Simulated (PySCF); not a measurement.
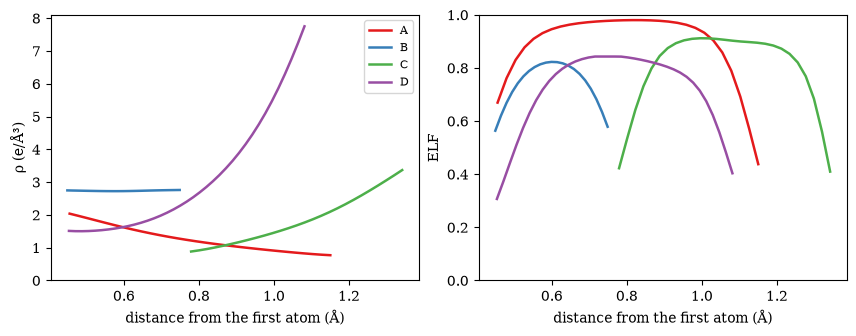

*C4H8FNSi2. Total electron density and electron localisation function along straight lines between neighbouring atoms. The curves leave out the atomic cores.*

Geometry: GFN2-xTB.

Method: PySCF 2.14.0, CAM-B3LYP/def2-SVPD, SCF density, gas phase.

```
atom    x (Å)    y (Å)    z (Å)
   C   2.6911   0.0133   0.9843
   C   1.8120   0.1471   0.1818
   C   0.7423   0.2831  -0.7749
  Si  -0.5055   1.6195  -0.1947
   N  -1.4882   0.5413   0.7481
  Si  -1.2971  -1.1668   0.5399
   C  -0.0158  -1.0446  -0.8806
   F  -0.7117  -1.0556  -2.0898
   H   3.4714  -0.0919   1.6772
   H   1.1780   0.5209  -1.7506
   H   0.1108   2.6305   0.6621
   H  -1.2384   2.2013  -1.3225
   H  -2.1926   0.9047   1.3652
   H  -0.7256  -1.8015   1.7287
   H  -2.5209  -1.8058   0.0624
   H   0.6824  -1.8866  -0.9481
```

### Which curve belongs to which contact (C–C, C–F, C–Si and Si–N)? The first atom named is at distance zero.

Curve A: C–Si (1.92 Å): ρ at the midpoint is about 0.96 e/Å³; the ELF peaks at about 1 between the atoms (a covalent bond). Curve B: C–C (1.20 Å): ρ is about 2.7 e/Å³ halfway; the ELF peaks at about 0.80 between the atoms (a short, multiple covalent bond). Curve C: Si–N (1.73 Å): the density is about 1.1 e/Å³ at the midpoint; the ELF peaks at about 0.90 between the atoms (a polar covalent bond). Curve D: C–F (1.40 Å): ρ at the midpoint is about 2 e/Å³, with its minimum of 1.5 e/Å³ about 0.5 Å from C; the ELF peaks at about 0.85 between the atoms, as expected for a polar covalent bond.

The TDDFT CAM-B3LYP/def2-SVPD run behind this (16 atoms in its input) took 2.8 min of wall time on one thread of Arm Neoverse V1, with a peak memory of 1 GiB. The host was shared with other jobs.
